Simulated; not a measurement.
# Sn3PbO4: one candidate of a structure search

Where does this trial cell of Sn3PbO4 go when cell and atoms are let free?

Method: DFT PBE, scalar-relativistic, plane waves, PAW.

## (1) Starting point

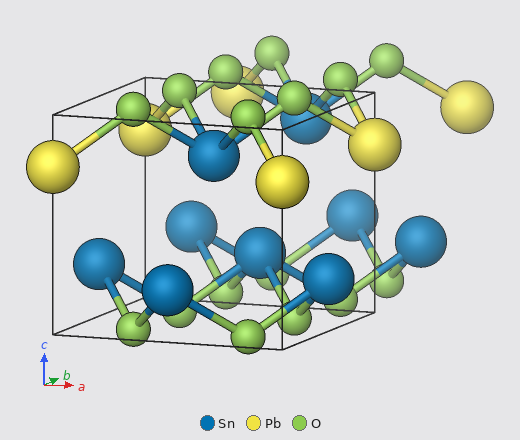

Start, viewed slightly off an axis; tin blue, lead yellow, oxygen green. 1×2×1 cells are drawn. Atoms on the faces are drawn again on the opposite ones.

Structure file:

```
Sn Pb O
1.0
     5.51871    0.00000    0.00000
     0.00000    5.51871    0.00000
     0.00000    0.00000    4.97297
Sn Pb O
3 1 4
Cartesian
  0.0000 2.7594 1.1781
  2.7594 0.0000 1.1781
  2.7594 2.7594 3.7949
  0.0000 0.0000 3.7949
  4.1390 1.3797 0.0000
  1.3797 4.1390 0.0000
  4.1390 4.1390 0.0000
  1.3797 1.3797 0.0000
```

The start is an ordering of an alloy on its end members' structure types: elements ordered on the sites of the SnO type, Pb/Sn on Sn (P4mm, No. 99).

## (2) A first look at the guess

Input file input.yaml:

```yaml
crystal:
  lattice:
    - [5.51870923, 0.0, 0.0]
    - [0.0, 5.51870923, 0.0]
    - [0.0, 0.0, 4.97297273]
  atoms:
    - { symbol: Sn, position: [0.0, 0.5, 0.2369] }
    - { symbol: Sn, position: [0.5, 0.0, 0.2369] }
    - { symbol: Sn, position: [0.5, 0.5, 0.7631] }
    - { symbol: Pb, position: [0.0, 0.0, 0.7631] }
    - { symbol: O, position: [0.75, 0.25, 0.0] }
    - { symbol: O, position: [0.25, 0.75, 0.0] }
    - { symbol: O, position: [0.75, 0.75, 0.0] }
    - { symbol: O, position: [0.25, 0.25, 0.0] }
basis:
  ecutwfc: 420
kpoints:
  mp_grid: { grid: [4, 4, 4] }
hamiltonian:
  xc: pbe
scf:
  occupations: { method: gaussian, width: 0.1 }
  lower_state_search: "off"
output:
  forces: true
  stress: true
  eigenvalues: true
```

On the command line:

```
> dft run input.yaml --threads 1 --pin off --max-ram 2560MiB --backend cpu --events-out ev --progress --plain --runs-dir out
```

What it wrote, cut to the lines that bear on the results:

```text
Warning: RAYON_NUM_THREADS=1 ignored (pool sized by the plan → 1); use --threads N
[...]
Pseudopotentials: kind: paw
Pseudopotential: Sn, paw, valence charge 14, recommended cutoff 420 eV (normal), Sn.paw
Pseudopotential: Pb, paw, valence charge 14, recommended cutoff 420 eV (normal), Pb.paw
Pseudopotential: O, paw, valence charge 6, recommended cutoff 420 eV (normal), O.paw
Functional definition: PBE
[...]
Crystal: 8 atoms, lattice volume = 151.458 Å³
Basis set: ecut = 420 eV, 2981 PW (Γ), exchange–correlation on 80×80×72 points (8 copies of the dense FFT grid, shifted against one another)
Bands: 48, of which v1, the nominal top of the filled ones, is band 40 counted from 1 (39 counted from 0)
Symmetry: 8 space group operations
[...]
Entropy (-TS):   -0.000003 eV (-0.000 meV/atom)
Fermi energy:    9.103419 eV
[...]
--- Forces (eV/Å), atoms counted from 1 ---
  atom   1  Sn     0.00000000     0.00000000    -0.70563002
  atom   2  Sn     0.00000000     0.00000000    -0.70563002
  atom   3  Sn    -0.00000000     0.00000000     0.70552142
  atom   4  Pb    -0.00000000     0.00000000    -1.35818957
  atom   5  O     -0.51584072     0.51584072     0.51598361
  atom   6  O      0.51584072    -0.51584072     0.51598361
  atom   7  O     -0.51584072    -0.51584072     0.51598361
  atom   8  O      0.51584072     0.51584072     0.51598361
[...]
--- Stress (GPa, compression-positive) ---
        0.626700       0.000000      -0.000000
        0.000000       0.626700       0.000000
       -0.000000       0.000000       0.410730
  P = ⅓ Tr σ = 0.5547 GPa (5.547 kbar)
--- Band table (eV; the first three rows and the last of 18) ---
[...]
```

Wall time 11 s (1 thread of Arm Neoverse V2, shared host); peak memory 0.39 GiB.

From the probe: pressure 0.6 GPa, largest force 1.36 eV/Å, gap on this mesh 0.52 eV. A guess like this is first relaxed loosely on the coarse mesh.

[end of part 1 of 4]
